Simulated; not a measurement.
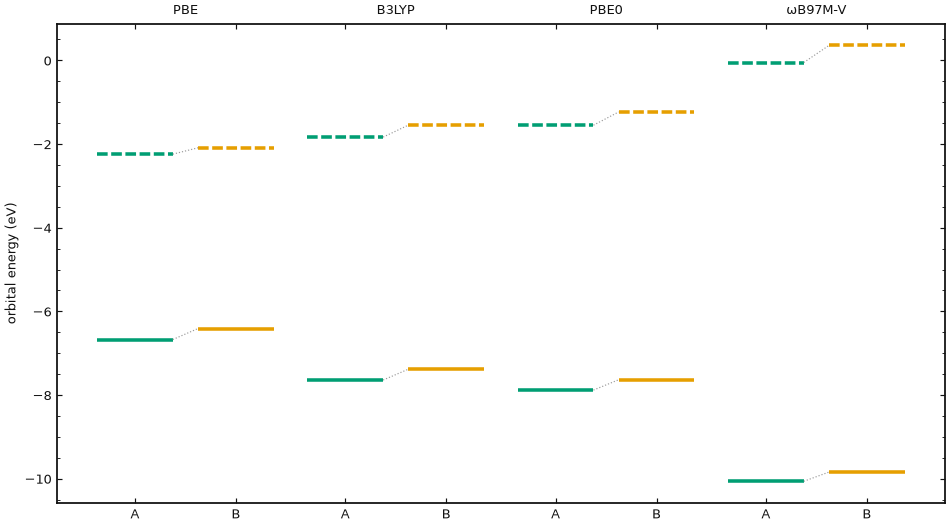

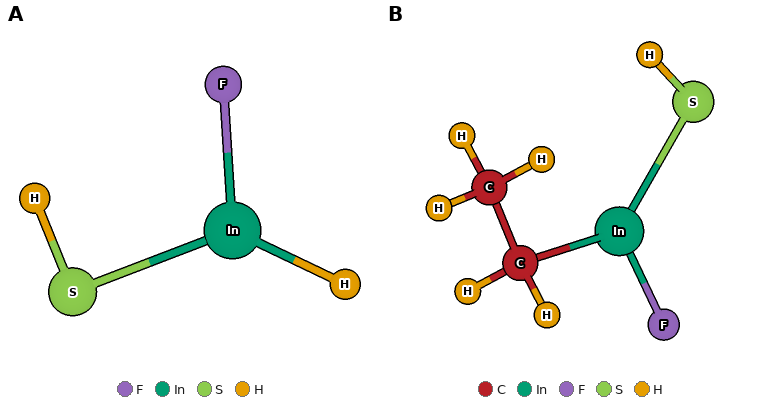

One change: A, InH₂SF (SMILES [F][InH][SH]), becomes B, C₂H₆FInS (SMILES C[CH2][In]([F])[SH]). H on In is replaced by C₂H₅. HOMO (solid) and LUMO (dashed) computed in def2-TZVPP at PBE0-D4/def2-TZVP geometries, both minima by their frequencies, gas phase. Empty levels above zero depend strongly on the basis.

### What does the change do to HOMO and LUMO?

PBE: the HOMO rises by 0.26 eV, the LUMO rises by 0.15 eV, and the separation goes from 4.43 to 4.32 eV. B3LYP: the HOMO rises by 0.26 eV, the LUMO rises by 0.29 eV, and the separation goes from 5.81 to 5.84 eV. PBE0: the HOMO rises by 0.25 eV, the LUMO rises by 0.32 eV, and the separation goes from 6.33 to 6.40 eV. ωB97M-V: the HOMO rises by 0.22 eV, the LUMO rises by 0.41 eV, and the separation goes from 10.01 to 10.20 eV.

### Do the functionals agree on the effect?

They agree on the direction for both levels; the HOMO shift lies between 0.22 and 0.26 eV and the LUMO shift between 0.15 and 0.41 eV, while the separations themselves differ by up to 5.9 eV between functionals.

Caveats: core potentials past krypton; spin-orbit coupling is left out, and with In it can shift these values; one conformer of each flexible molecule.
